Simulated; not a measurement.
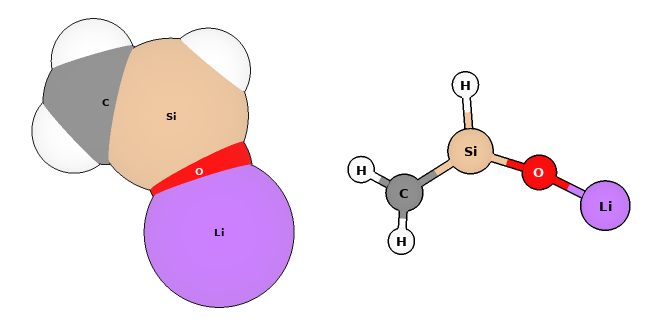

The same structure drawn twice, from different directions.

Count the atoms of each element.

CH₃LiOSi, 7 atoms: 1 carbon, 3 hydrogen, 1 lithium, 1 oxygen and 1 silicon.

How many atoms are distinct by symmetry?

7: 1 Li, 1 O, 1 Si, 1 C, 1 H, 1 H, 1 H.

The parts below concern this one geometry. Atoms keep their numbers from picture to picture. The geometry was computed by an optimisation with PBE0-D4/def2-TZVP. No frequency run is at hand to confirm it as a minimum.

Electronic properties

No frequency run is at hand to confirm it as a minimum. Method: RKS PBE0-D4/def2-TZVPP.

Give the dispersion correction at this level.

−10.9 kJ/mol.

Give the LUMO energy (Kohn–Sham orbital) at this level.

−1.35 eV.

Estimate the HOMO energy (Kohn–Sham orbital).

−4.79 eV.

Charges

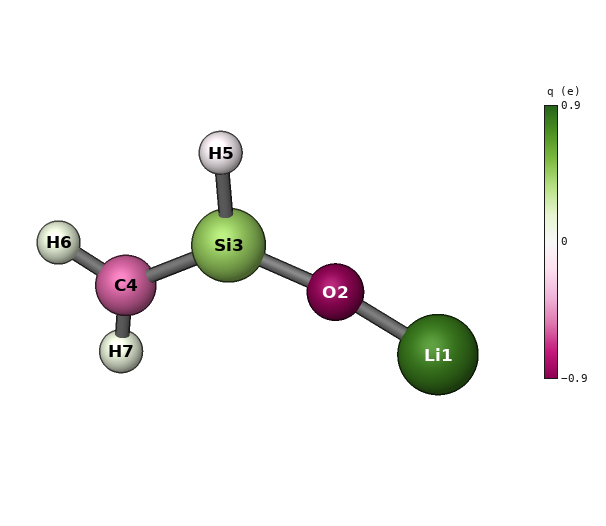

Atoms are coloured by their Mulliken charges. No frequency run is at hand to confirm it as a minimum. Level of theory: RKS PBE0-D4/def2-TZVP.

Give the Mulliken charges atom by atom.

```json
{"atom": "Li1", "value (e)": "0.80"}
{"atom": "O2", "value (e)": "−0.88"}
{"atom": "Si3", "value (e)": "0.46"}
{"atom": "C4", "value (e)": "−0.58"}
{"atom": "H5", "value (e)": "−0.06"}
{"atom": "H6", "value (e)": "0.12"}
{"atom": "H7", "value (e)": "0.12"}
```

Dipole moment

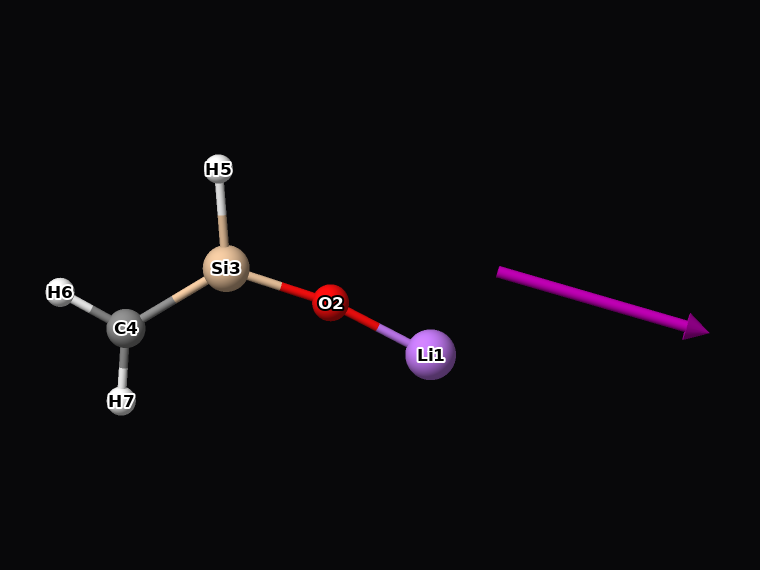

The arrow beside the molecule shows the direction of the dipole moment, from the negative to the positive end (its length means nothing). No frequency run is at hand to confirm it as a minimum. Method: RKS PBE0-D4/def2-TZVP.

How large is the dipole moment?

8.44 D; it points from the side of H6 to the side of Li1 (the outermost atoms at the two ends).

Mulliken values depend strongly on the basis set and can even reverse the polarity of a bond.

Wall time of the runs with 7 atoms in the input: PBE0-D4/def2-TZVPP, 2.8 s; PBE0-D4/def2-TZVP, 19 s. They ran on 2 threads of Arm Neoverse V1. Launch command: `dft run in.yaml --threads 2 --pin off --events-out ev --progress --plain --max-ram 4352MiB`. The times give a sense of scale, and aren't a controlled comparison. The hosts were shared with other jobs. The program was a development build.
